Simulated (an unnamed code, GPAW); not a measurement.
# A Ti chain with a Co atom on top of one atom: transmission at several levels

Wanted: the zero-bias transmission of a Ti chain with a Co atom on top of one atom on a ladder of levels, with run times.

Program: GPAW 26.7.0 and the unnamed code. Level of theory: unnamed-code plane waves; Landauer transmission by layers, zero bias, in the first sound run; inputs show where later runs differ. Results are calculated unless marked as measured.

### 1. Set-up

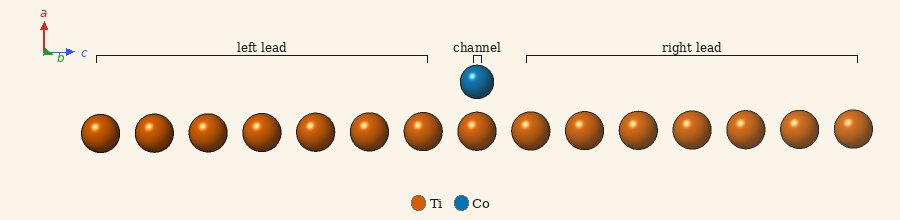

The cell as given, from the side, with the c axis across the page (titanium orange, cobalt blue).

The cell holds 16 atoms: 15 Ti and 1 Co. Its edges and angles: a = 9.000 Å, b = 9.000 Å, c = 34.500 Å, α = 90.0°, β = 90.0°, γ = 90.0°. Regions: left lead, 7 atoms (7 Ti); channel, 2 atoms (1 Ti and 1 Co); right lead, 7 atoms (7 Ti). Vacuum lies along a and b. The structure is stacked along c, and the current runs across the ab planes.

### 2. Plane-wave reference (LDA)

A plane-wave run comes first: its basis does not favour the atoms, so it serves as the reference for the orbital bases.

input.yaml

```yaml
crystal:
  lattice:
    - [9.0, 0.0, 0.0]
    - [0.0, 9.0, 0.0]
    - [0.0, 0.0, 34.5]
  atoms:
    - { symbol: Ti, position: [0.5, 0.5, 0.0333333333] }
    - { symbol: Ti, position: [0.5, 0.5, 0.1] }
    - { symbol: Ti, position: [0.5, 0.5, 0.1666666667] }
    - { symbol: Ti, position: [0.5, 0.5, 0.2333333333] }
    - { symbol: Ti, position: [0.5, 0.5, 0.3] }
    - { symbol: Ti, position: [0.5, 0.5, 0.3666666667] }
    - { symbol: Ti, position: [0.5, 0.5, 0.4333333333] }
    - { symbol: Ti, position: [0.5, 0.5, 0.5] }
    - { symbol: Co, position: [0.732711111, 0.5, 0.5], spin: 2.0 }
    - { symbol: Ti, position: [0.5, 0.5, 0.5666666667] }
    - { symbol: Ti, position: [0.5, 0.5, 0.6333333333] }
    - { symbol: Ti, position: [0.5, 0.5, 0.7] }
    - { symbol: Ti, position: [0.5, 0.5, 0.7666666667] }
    - { symbol: Ti, position: [0.5, 0.5, 0.8333333333] }
    - { symbol: Ti, position: [0.5, 0.5, 0.9] }
    - { symbol: Ti, position: [0.5, 0.5, 0.9666666667] }
magnetization:
  spin_polarized: true
kpoints:
  mp_grid: { grid: [1, 1, 3] }
hamiltonian:
  xc: lda
scf:
  occupations: { method: fermi_dirac, width: 0.1 }
output:
  transmission:
    leads: [[0, 1]]
    e_range: [-2, 2]
    de: 0.05
    kmesh: [1, 1]
    reduced_basis: true
  write_potential: true
  write_density: true
  volumetric_format: npy
  elf: true
```

Started as:

```console
> dft run input.yaml --threads 2 --pin off --max-ram 4096MiB --backend cpu --events-out ev --progress --plain --runs-dir out
```

Numbers of over 12 decimals in the logs are rounded to 6 here.

Output:

```text
Engine: dft, x86_64-unknown-linux-gnu
Pseudopotentials: kind: paw
Pseudopotential: Ti, paw, valence charge 12, recommended cutoff 420 eV (normal), Ti.paw
Pseudopotential: Co, paw, valence charge 17, recommended cutoff 420 eV (normal), Co.paw
Functional definition: SPW92
  exchange = slater_x
  correlation = pw_c
Crystal: 16 atoms, lattice volume = 2794.500 Å³
Basis set: ecut = 420 eV, 54559 PW (Γ)
Bands: 120, of which v1, the nominal top of the filled ones, is band 99 counted from 1 (98 counted from 0)
Symmetry: 4 space group operations
Space group: Pmm2 (ITA 25), of the structure as read, at distance tolerance 1.4e-4 Å
Magnetic group: BNS 25.57 (UNI 155), of the structure as read, at distance tolerance 1.4e-4 Å
k-points: 2 of 3
Non-local potential: Ti, projectors of the file, l = 0: 3, l = 1: 2, l = 2: 3, l = 3: 1
Non-local potential: Co, projectors of the file, l = 0: 3, l = 1: 2, l = 2: 3, l = 3: 1
PAW form: soft (Blöchl's): semilocal exchange-correlation on the pseudo side does not see the compensation charge
PAW frozen core: Ti, regenerated for the run's functional, and the local potential with it (the file was generated under x = pbe(κ = 0.804, μ = 0.219515), c = pbe(β = 0.066725))
PAW frozen core: Co, regenerated for the run's functional, and the local potential with it (the file was generated under x = pbe(κ = 0.804, μ = 0.219515), c = pbe(β = 0.066725))
PAW one-centre angular grid: Ti, 590 points (default); XC on 64 Gauss nodes
PAW one-centre angular grid: Co, 590 points (default); XC on 64 Gauss nodes
Initial density: superposition of atomic densities (neutral atoms: chi_scale 0, normalization atom)
Starting moments: Σ|m| = 2 μB on 1 of 16 sites
Initial wavefunctions: pseudopotential atomic-orbital guess
Functional: x = slater, c = lda
SCF iter   1: F=—  HF=-41782.457004 eV  |F-HF|=—  |Δ(HF+E_count)|=         —  Δρ=2.24e-2 (↑2.23e-2 ↓2.24e-2)  dr2=1.10e2  dr2_m=5.69e-2  M=1.776 μB ∫|m|=2.239 μB  β_m=0.30  ethr=3.10e-3  ⟨swp⟩=7.0  Hψ=2029  notcnv=0
Mixer restart at iter 1: flushing history
preconditioner: auto → LDOS  [metal: Δε(μ)=0.023 eV  Ē_g=1.935 eV  σ=0.100 eV  W_gap=0.06  n_scr=262 (ndim 8)  ℏωp=5.8 eV  f_vac=0.655  D(μ)=34.06/eV (n_scr^D=148)]
spin=Collinear: LDOS preconditioning applied to the charge; magnetization (m = ρ↑ − ρ↓) channel mixes plain (no charge-response kernel on spin).
SCF iter   2: F=—  HF=-41766.880881 eV  |F-HF|=—  |Δ(HF+E_count)|=    1.56e1  Δρ=1.33e-2 (↑1.30e-2 ↓1.33e-2)  dr2=4.68e1  dr2_m=7.10e-2  M=1.703 μB ∫|m|=2.242 μB  β_m=0.52  ethr=3.10e-3  ⟨swp⟩=2.0  Hψ=974  notcnv=0
SCF iter   3: F=—  HF=-41756.992872 eV  |F-HF|=—  |Δ(HF+E_count)|=    9.89e0  Δρ=5.59e-3 (↑5.55e-3 ↓5.59e-3)  dr2=5.21e0  dr2_m=1.70e-1  M=1.361 μB ∫|m|=2.350 μB  β_m=0.75  ethr=3.10e-3  ⟨swp⟩=3.5  Hψ=1542  notcnv=0
SCF iter   4: F=—  HF=-41756.302965 eV  |F-HF|=—  |Δ(HF+E_count)|=   6.90e-1  Δρ=3.16e-3 (↑3.16e-3 ↓2.38e-3)  dr2=1.15e0  dr2_m=3.95e-2  M=1.091 μB ∫|m|=2.410 μB  β_m=0.74  ethr=2.64e-3  ⟨swp⟩=2.0  Hψ=732  notcnv=0
SCF iter   5: F=—  HF=-41756.194434 eV  |F-HF|=—  |Δ(HF+E_count)|=   1.09e-1  Δρ=1.16e-3 (↑8.81e-4 ↓1.16e-3)  dr2=7.55e-2  dr2_m=8.14e-3  M=1.035 μB ∫|m|=2.435 μB  β_m=0.77  ethr=5.84e-4  ⟨swp⟩=2.0  Hψ=664  notcnv=0
SCF iter   6: F=—  HF=-41756.208085 eV  |F-HF|=—  |Δ(HF+E_count)|=   1.37e-2  Δρ=7.08e-4 (↑7.08e-4 ↓5.31e-4)  dr2=6.23e-2  dr2_m=1.34e-3  M=1.068 μB ∫|m|=2.499 μB  β_m=0.75  ethr=3.83e-5  ⟨swp⟩=8.8  Hψ=2012  notcnv=0
SCF iter   7: F=—  HF=-41756.205987 eV  |F-HF|=—  |Δ(HF+E_count)|=   2.10e-3  Δρ=2.74e-4 (↑2.74e-4 ↓2.56e-4)  dr2=1.39e-2  dr2_m=4.77e-4  M=1.112 μB ∫|m|=2.543 μB  β_m=0.87  ethr=3.16e-5  ⟨swp⟩=1.8  Hψ=588  notcnv=0
SCF iter   8: F=—  HF=-41756.206922 eV  |F-HF|=—  |Δ(HF+E_count)|=   9.35e-4  Δρ=2.60e-4 (↑2.60e-4 ↓2.16e-4)  dr2=6.42e-3  dr2_m=3.47e-4  M=1.190 μB ∫|m|=2.617 μB  β_m=0.79  ethr=7.04e-6  ⟨swp⟩=11.8  Hψ=1387  notcnv=0
SCF iter   9: F=—  HF=-41756.206940 eV  |F-HF|=—  |Δ(HF+E_count)|=   1.82e-5  Δρ=1.52e-4 (↑1.52e-4 ↓1.22e-4)  dr2=7.09e-4  dr2_m=3.75e-4  M=1.263 μB ∫|m|=2.680 μB  β_m=0.89  ethr=3.26e-6  ⟨swp⟩=4.0  Hψ=763  notcnv=0
[...]
automatic band count: the SCF goes on with 140 bands, as 120 were too few: the levels above may hold too much charge
[...]
SCF iter  32: F=—  HF=-41756.292745 eV  |F-HF|=—  |Δ(HF+E_count)|=   5.57e-4  Δρ=2.83e-4 (↑2.83e-4 ↓1.65e-4)  dr2=3.71e-3  dr2_m=2.56e-4  M=9.754 μB ∫|m|=10.307 μB  β_m=0.94  ethr=1.56e-6  ⟨swp⟩=7.0  Hψ=1839  notcnv=0
SCF iter  33: F=—  HF=-41756.292813 eV  |F-HF|=—  |Δ(HF+E_count)|=   6.81e-5  Δρ=1.07e-4 (↑1.07e-4 ↓6.51e-5)  dr2=8.01e-4  dr2_m=3.47e-5  M=9.791 μB ∫|m|=10.353 μB  β_m=0.76  ethr=1.56e-6  ⟨swp⟩=6.2  Hψ=1268  notcnv=0
iter 34 solved again at ethr=1.73e-8 eV; its pass at ethr=4.07e-7 eV (dr2=3.41e-5 eV) is discarded
SCF iter  34: F=—  HF=-41756.292812 eV  |F-HF|=—  |Δ(HF+E_count)|=   8.19e-7  Δρ=3.13e-5 (↑3.13e-5 ↓2.34e-5)  dr2=3.00e-5  dr2_m=1.30e-5  M=9.801 μB ∫|m|=10.364 μB  β_m=0.88  ethr=1.73e-8  ⟨swp⟩=6.8  Hψ=2935  notcnv=0
eigensolver tolerance schedule: the retry pair's looser diagonalisation over-reported the residual by 0.14 of it (diagonalisation noise at 0.14 of the residual, at the tolerance the schedule requests for it); recorded, not acted on — ethr = c·dr2/N_el stays at c = 1.0e-1
SCF iter  35: F=—  HF=-41756.292814 eV  |F-HF|=—  |Δ(HF+E_count)|=   1.74e-6  Δρ=1.97e-5 (↑1.97e-5 ↓1.20e-5)  dr2=9.34e-6  dr2_m=5.08e-6  M=9.801 μB ∫|m|=10.366 μB  β_m=0.94  ethr=1.52e-8  ⟨swp⟩=7.2  Hψ=1737  notcnv=0
SCF iter  36: F=—  HF=-41756.292817 eV  |F-HF|=—  |Δ(HF+E_count)|=   3.40e-6  Δρ=8.21e-6 (↑8.21e-6 ↓6.45e-6)  dr2=1.65e-6  dr2_m=1.02e-6  M=9.799 μB ∫|m|=10.365 μB  β_m=0.97  ethr=4.74e-9  ⟨swp⟩=7.2  Hψ=1715  notcnv=0
SCF iter  37: F=—  HF=-41756.292818 eV  |F-HF|=—  |Δ(HF+E_count)|=   8.27e-7  Δρ=5.34e-6 (↑5.34e-6 ↓3.68e-6)  dr2=4.50e-7  dr2_m=4.46e-7  M=9.798 μB ∫|m|=10.365 μB  β_m=0.98  ethr=8.35e-10  ⟨swp⟩=7.8  Hψ=1813  notcnv=0
SCF iter  38: F=—  HF=-41756.292818 eV  |F-HF|=—  |Δ(HF+E_count)|=   2.10e-7  Δρ=2.43e-6 (↑2.43e-6 ↓1.78e-6)  dr2=2.81e-7  dr2_m=6.60e-8  M=9.794 μB ∫|m|=10.361 μB  β_m=0.95  ethr=2.28e-10  ⟨swp⟩=7.0  Hψ=2007  notcnv=0
SCF iter  39: F=—  HF=-41756.292818 eV  |F-HF|=—  |Δ(HF+E_count)|=   2.99e-8  Δρ=1.31e-6 (↑1.31e-6 ↓7.81e-7)  dr2=5.11e-8  dr2_m=1.34e-8  M=9.794 μB ∫|m|=10.361 μB  β_m=0.98  ethr=1.43e-10  ⟨swp⟩=7.5  Hψ=1593  notcnv=0
SCF iter  40: F=-41756.292818 eV  HF=-41756.292818 eV  |F-HF|=5.49e-8  |Δ(HF+E_count)|=   6.50e-9  Δρ=6.61e-7 (↑6.61e-7 ↓4.90e-7)  dr2=5.87e-8  dr2_m=3.25e-9  M=9.794 μB ∫|m|=10.361 μB  ethr=2.59e-11  ⟨swp⟩=6.8  Hψ=1501  notcnv=0
SCF 1 converged in 40 iterations: F = -41756.292818 eV  dr2 = 5.87e-8
  greatest PAW one-centre occupation: 1.003 electrons in one spin orbital (limit 2), on the Co atom at site 8 (counted from 0), in its partial waves of l = 1
at 4 of the mixer's solves, the last at iteration 14, it left a direction of its history that read negative out of its fit and stepped the other way along it
transmission: 9 of 88 steps passed
transmission: 18 of 88 steps passed
[...]
transmission: 88 of 88 steps passed
SCF converged after 40 iterations
Magnetization: 9.7937 μB (103.3968 up, 93.6032 down)
Absolute magnetization: 10.3617 μB (∫|ρ↑−ρ↓|, with the PAW one-centre terms)
Spin contamination: 0.2172 ħ² per cell (⟨S²⟩ above its minimum at these occupations)
Per-site moments (μB) at R_I (Å): [(0.388588, 0.948750), (0.371199, 0.948750), (0.405702, 0.948750), (0.344974, 0.948750), (0.462552, 0.948750), (0.260635, 0.948750), (0.308952, 0.948750), (-0.144008, 0.863940), (1.049464, 0.863940), (0.308952, 0.948750), (0.260635, 0.948750), (0.462552, 0.948750), (0.344974, 0.948750), (0.405702, 0.948750), (0.371199, 0.948750), (0.388588, 0.948750)]
Free energy (F): -41756.292818 eV
Harris-Foulkes:  -41756.292818 eV  (|F-HF|=5.49e-8)
Internal energy: -41754.724236 eV  (E = F + TS)
E sigma→0 (E₀):  -41755.508527 eV
Entropy (-TS):   -1.568583 eV (-98.036 meV/atom)
Fermi energy:    -1.981808 eV
--- Per-component energies (eV) ---
  E_band       = -5621.083113
  E_kinetic    = 4559.335646
  E_local      = -51797.816596  (includes V_loc(G=0)·N_el)
  E_nonlocal   = 728.493973
  E_hartree    = 22997.308060
  E_xc         = -1554.292107
  E_vxc        = -1960.096512  (∫ρ·V_xc dr)
  E_paw        = -16487.357079  (= ΣΔE_a)
  E_vpaw       = -3145.609994  (= ΣTr[D̂ρ^β])
  E_aug_tail   = 0.001562  (compensation charges beyond the density's cutoff)
  E_ewald      = -205.705201
  E_core_change = 5.307506  (= ΣΔE_core)
  E_smearing   = -1.568583  (= −TS)
  E_closure    = 0.000000  (closes the sum)
  Σ components = -41756.292818   (vs F -41756.292818, Δ=0.00e0)
--- Band table (eV) ---
  k-point 0 ↑: bands = [... 95 lower, -2.1631, -2.1247, -2.1120, -2.1043, -2.1006, -2.0794, -2.0506, -2.0503, ... 37 higher]
  k-point 1 ↑: bands = [... 95 lower, -2.2072, -2.1746, -2.1616, -2.1406, -2.1175, -2.0972, -2.0401, -2.0362, ... 37 higher]
  k-point 0 ↓: bands = [... 95 lower, -1.7773, -1.7533, -1.7432, -1.7311, -1.7239, -1.6959, -1.6647, -1.6625, ... 37 higher]
  k-point 1 ↓: bands = [... 95 lower, -1.8118, -1.7743, -1.7331, -1.7205, -1.6956, -1.6918, -1.6407, -1.6178, ... 37 higher]
--- Transmission ---
  basis      : 717 plane waves across, 44 finite elements along
  points     : 1, standing for a mesh of 1 x 1
  energies   : 81 from -2.000000 to 2.000000 eV about the Fermi level, 0.050000 eV apart; the leads are filled to 0.000000 eV, and channels, transmission and decay are at 0.000000 eV
  crystal 0  : Ti1, at the sites [0, 1], period 2.3000 Å, over 32.20 Å; its Hamiltonian steps by up to 6.1 meV
    offset         : up to 0.0000 Å between an atom of the period and one for which it stands
    channels       : 6.000000e0 up, 4.000000e0 down
    conductance    : none, the energies end too early or step too widely for 300 K: set another output.transmission.e_range or a lower de, or, where they end at an eighth of basis.ecutwfc, a higher one
  junction   : crystal 0 to crystal 0, 0.70 to 32.90 Å
    transmission   : 3.325172e0 up, 1.658240e0 down
    conductance    : none, the energies end too early or step too widely for 300 K: set another output.transmission.e_range or a lower de, or, where they end at an eighth of basis.ecutwfc, a higher one
```

Run time: 28 min. Hardware: 2 threads of Intel Xeon 6975P-C (Granite Rapids), shared host; peak memory 3.9 GiB.

Numbers from this step:

| Quantity | Value |
| --- | --- |
| free energy | -41756.2928 eV |
| smearing term TS | 1.569 eV |
| magnetization | 9.794 μB |
| absolute magnetization | 10.36 μB |
| symmetry operations | 4 |
| lead level | 0 eV from the Fermi level |
| transmission, spin up | 3.325 |
| transmission, spin down | 1.658 |
| open channels, spin up | 6 |
| open channels, spin down | 4 |
| step of the lead's potential | 6.1 meV |
| offset of the lead | 0 Å |

Each spin. The transmission, zone mean by energy, zero at the Fermi level:

| energy (eV) | T up | T down |
| --- | --- | --- |
| -2.000 | 1.000 | 0.586 |
| -1.800 | 0.754 | 0.0239 |
| -1.600 | 0.629 | 0.0993 |
| -1.400 | 0.471 | 0.996 |
| -1.250 | 1.02 | 0.942 |
| -1.200 | 0.229 | 0.907 |
| -1.000 | 1.66 | 1.21 |
| -0.800 | 2.18 | 2.34 |
| -0.600 | 2.46 | 2.59 |
| -0.450 | 2.58 | 2.60 |
| -0.400 | 2.59 | 2.51 |
| -0.200 | 2.69 | 1.62 |
| -0.150 | 3.01 | 1.42 |
| 0.000 | 3.33 | 1.66 |
| 0.200 | 3.86 | 2.02 |
| 0.400 | 4.02 | 3.56 |
| 0.600 | 4.05 | 3.81 |
| 0.800 | 4.11 | 4.18 |
| 0.950 | 3.88 | 4.51 |
| 1.000 | 2.83 | 4.50 |
| 1.200 | 2.62 | 4.21 |
| 1.400 | 1.95 | 2.76 |
| 1.600 | 1.94 | 2.82 |
| 1.800 | 1.79 | 3.24 |
| 2.000 | 1.92 | 1.90 |

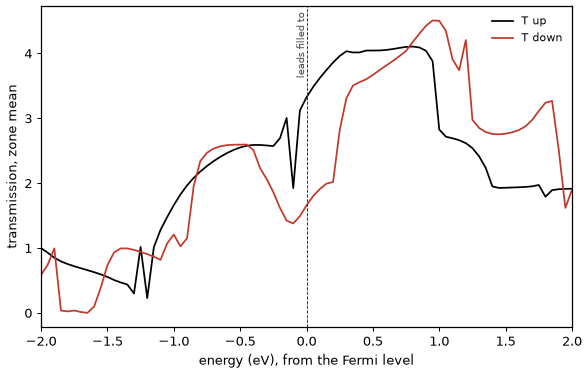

Transmission, zone mean, plotted against energy.

Each spin. The open channels, zone mean by energy, zero at the Fermi level:

| energy (eV) | lead up | lead down |
| --- | --- | --- |
| -2.000 | 1 | 1 |
| -1.500 | 1 | 1 |
| -1.000 | 4 | 3 |
| -0.500 | 4 | 4 |
| 0.000 | 6 | 4 |
| 0.500 | 6 | 6 |
| 1.000 | 4 | 6 |
| 1.500 | 2 | 4 |
| 2.000 | 2 | 2 |

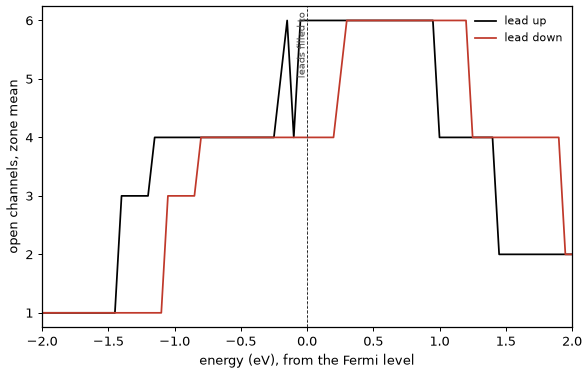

Open channels, zone mean against energy.

At 0.0000 eV from the Fermi level; k in fractions of b1, b2; points that symmetry leaves. k resolved, by row:

```
spin  k1  k2  weight  t_junction_0  channels_crystal_0
  up   0   0       1         3.325                   6
  dn   0   0       1         1.658                   4
```

Crystal 0, spin up, k parallel (0, 0); distinct values, listed up to 1.5 1/Å. Table of Im kz of the slowest decaying states by energy, zero at the Fermi level:

```csv
energy (eV),decay 1 (Å⁻¹),decay 2 (Å⁻¹),decay 3 (Å⁻¹),decay 4 (Å⁻¹)
-2.000,0.390,0.390,0.439,0.882
-1.500,0.151,0.151,0.269,0.764
-1.000,0.613,0.621,0.867,0.867
-0.500,0.383,0.393,0.778,0.778
0.000,0.672,0.672,0.922,1.06
0.500,0.532,0.532,0.846,0.986
1.000,0.182,0.182,0.762,0.910
1.500,0.198,0.199,0.324,0.324
2.000,0.334,0.334,0.464,0.465
```

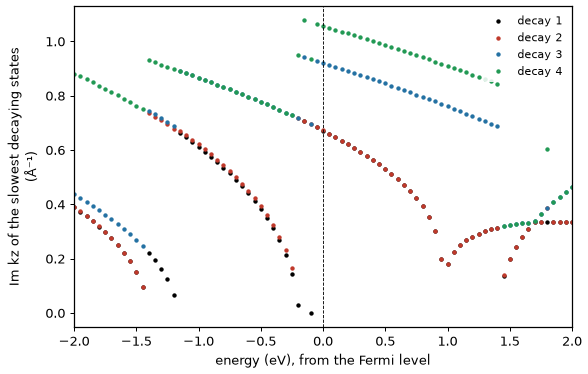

Im kz of the slowest decaying states against energy.

Crystal 0, spin up, k parallel (0, 0). The Re kz of states that move upwards by energy, zero at the Fermi level:

```
energy (eV)  channel 1 (Å⁻¹)  channel 2 (Å⁻¹)  channel 3 (Å⁻¹)  channel 4 (Å⁻¹)  channel 5 (Å⁻¹)  channel 6 (Å⁻¹)
     -2.000            0.316                -                -                -                -                -
     -1.500            0.436                -                -                -                -                -
     -1.000            -1.02            -1.02            0.196            0.544                -                -
     -0.500           -0.844           -0.844            0.373            0.647                -                -
      0.000           -0.692           -0.692            0.331            0.340            0.483            0.746
      0.500           -0.532           -0.531            0.570            0.654            0.657            0.841
      1.000            0.647            0.932            0.934            0.934                -                -
      1.500            0.718             1.03                -                -                -                -
      2.000            0.787             1.13                -                -                -                -
```

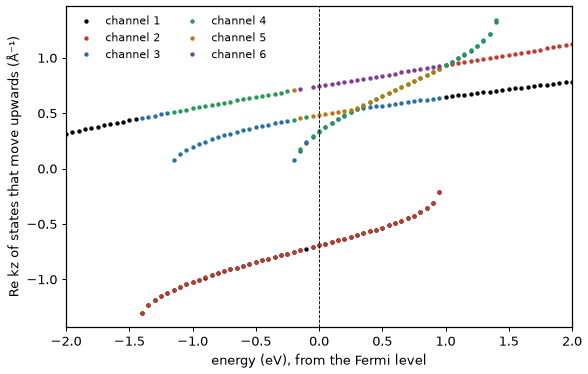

Re kz of states that move upwards against energy.

Crystal 0, spin dn, k parallel (0, 0); distinct values, listed up to 1.5 1/Å. The Im kz of the slowest decaying states by energy, zero at the Fermi level:

| energy (eV) | decay 1 (Å⁻¹) | decay 2 (Å⁻¹) | decay 3 (Å⁻¹) | decay 4 (Å⁻¹) |
| --- | --- | --- | --- | --- |
| -2.0000 | 0.488 | 0.488 | 0.522 | 0.958 |
| -1.7500 | 0.421 | 0.421 | 0.458 | 0.910 |
| -1.5000 | 0.338 | 0.338 | 0.386 | 0.859 |
| -1.2500 | 0.222 | 0.222 | 0.300 | 0.803 |
| -1.0000 | 0.182 | 0.740 | 0.750 | 0.897 |
| -0.7500 | 0.669 | 0.679 | 0.856 | 0.856 |
| -0.5000 | 0.586 | 0.595 | 0.812 | 0.812 |
| -0.2500 | 0.483 | 0.493 | 0.766 | 0.766 |
| 0.0000 | 0.343 | 0.355 | 0.715 | 0.715 |
| 0.2500 | 0.0301 | 0.658 | 0.658 | 0.893 |
| 0.5000 | 0.593 | 0.593 | 0.854 | 1.00 |
| 0.7500 | 0.513 | 0.513 | 0.814 | 0.965 |
| 1.0000 | 0.398 | 0.399 | 0.772 | 0.926 |
| 1.2500 | 0.161 | 0.162 | 0.727 | 0.886 |
| 1.5000 | 0.279 | 0.280 | 0.678 | 0.844 |
| 1.7500 | 0.314 | 0.314 | 0.627 | 0.799 |
| 2.0000 | 0.191 | 0.193 | 0.327 | 0.327 |

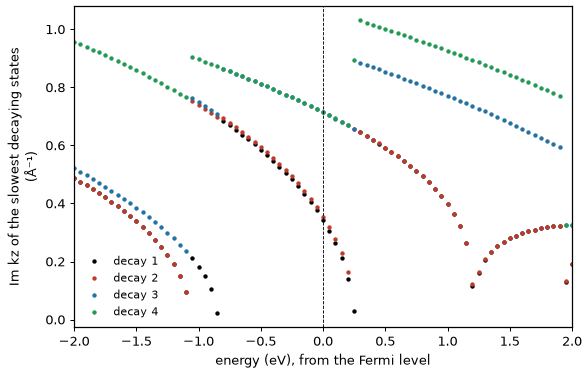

Im kz of the slowest decaying states, plotted against energy.

Crystal 0, spin dn, k parallel (0, 0). Table of Re kz of states that move upwards by energy, zero at the Fermi level:

| energy (eV) | channel 1 (Å⁻¹) | channel 2 (Å⁻¹) | channel 3 (Å⁻¹) | channel 4 (Å⁻¹) | channel 5 (Å⁻¹) | channel 6 (Å⁻¹) |
| --- | --- | --- | --- | --- | --- | --- |
| -2.0000 | 0.221 | - | - | - | - | - |
| -1.7500 | 0.298 | - | - | - | - | - |
| -1.5000 | 0.363 | - | - | - | - | - |
| -1.2500 | 0.422 | - | - | - | - | - |
| -1.0000 | -1.23 | -1.23 | 0.478 | - | - | - |
| -0.7500 | -1.07 | -1.07 | 0.144 | 0.531 | - | - |
| -0.5000 | -0.963 | -0.963 | 0.269 | 0.583 | - | - |
| -0.2500 | -0.875 | -0.875 | 0.349 | 0.634 | - | - |
| 0.0000 | -0.795 | -0.795 | 0.412 | 0.684 | - | - |
| 0.2500 | -0.720 | -0.719 | 0.0776 | 0.465 | 0.732 | - |
| 0.5000 | -0.642 | -0.642 | 0.366 | 0.374 | 0.512 | 0.780 |
| 0.7500 | -0.558 | -0.558 | 0.531 | 0.535 | 0.554 | 0.827 |
| 1.0000 | -0.452 | -0.452 | 0.594 | 0.669 | 0.671 | 0.873 |
| 1.2500 | 0.632 | 0.801 | 0.802 | 0.919 | - | - |
| 1.5000 | 0.669 | 0.939 | 0.939 | 0.964 | - | - |
| 1.7500 | 0.704 | 1.01 | 1.11 | 1.11 | - | - |
| 2.0000 | 0.739 | 1.06 | - | - | - | - |

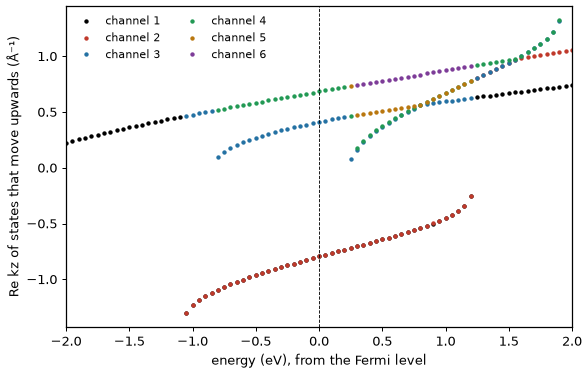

Re kz of states that move upwards against energy.

(Continued in part 2 of 4.)

[Logs are printed without paths, hosts, clocks, repeated set-up lines and the standing remarks that a program may print on its own settings, such as how far it seeks lower states.]

[Hosts, paths, dates, database ids (printed as entryN), source tags and the programs' standing remarks are cut or masked in the printed files.]
